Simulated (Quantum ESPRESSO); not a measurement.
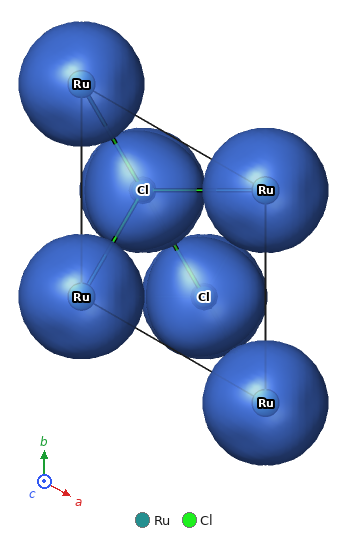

RuCl2. Isosurface of the valence electron density at 0.5 e/Å³ (blue), seen along the c axis. Sticks mark near contacts.

Space group R-3m; a generated structure, not necessarily the stable one; not relaxed (largest force 1.0 eV/Å); computed pressure about −8 GPa in this cell.

All numbers below come from Quantum ESPRESSO, Quantum ESPRESSO Kohn-Sham DFT of a periodic cell, LDA, DFT+U, GBRV 1.5 LDA.

In a pseudopotential calculation such maps are meaningful between the atoms, not at the nuclei.

Input

```
&CONTROL
  calculation = 'scf'
  prefix = 'pwscf'
  outdir = './tmp'
  pseudo_dir = './pseudo'
  tprnfor = .true.
  tstress = .true.
  disk_io = 'low'
/
&SYSTEM
  ibrav = 0
  nat = 3
  ntyp = 2
  ecutwfc = 45
  ecutrho = 360
  nbnd = 25
  occupations = 'smearing'
  smearing = 'gaussian'
  degauss = 0.00367493
/
&ELECTRONS
  conv_thr = 1.2d-07
  electron_maxstep = 120
  mixing_beta = 0.3
  mixing_ndim = 12
/
ATOMIC_SPECIES
Ru   101.0700 ru_lda_v1.2.uspp.F.UPF
Cl    35.4500 cl_lda_v1.4.uspp.F.UPF
CELL_PARAMETERS angstrom
   1.8292431100    1.0561140000    5.5304908700
  -1.8292431100    1.0561140000    5.5304908700
   0.0000000000   -2.1122280100    5.5304908700
ATOMIC_POSITIONS crystal
Ru     0.0000000000    0.0000000000    0.0000000000
Cl     0.2520000000    0.2520000000    0.2520000000
Cl     0.7480000000    0.7480000000    0.7480000000
K_POINTS automatic
5 5 5 0 0 0
HUBBARD {ortho-atomic}
U Ru-4d 7.0
```

Run with:

```sh
OMP_NUM_THREADS=1 pw.x -in pw.in > pw.out
OMP_NUM_THREADS=1 pp.x -in pp_density.in > pp_density.out
OMP_NUM_THREADS=1 pp.x -in pp_potential.in > pp_potential.out
```

Below, planes, directions and counts refer to the conventional cell (a = 3.66 Å, b = 3.66 Å, c = 16.59 Å, α = 90.00°, β = 90.00°, γ = 120.00°).

**What does this surface tell about the bonding?**

At this value the density breaks into separate islands; it holds about 75 % of the electrons treated as valence. It bridges none of the near contacts. It is pinched off along the shortest Ru–Cl (2.51 Å) contacts. On the grid the lowest density along these lines, outside the cores, is 0.35 e/Å³ (Ru–Cl, 2.51 Å).

Run time: the LDA+U single point behind this (3 atoms in its input) took 54 s on one thread of Arm Neoverse V1. The host was shared with other jobs, which can slow a run. The version of Quantum ESPRESSO was 7.5.
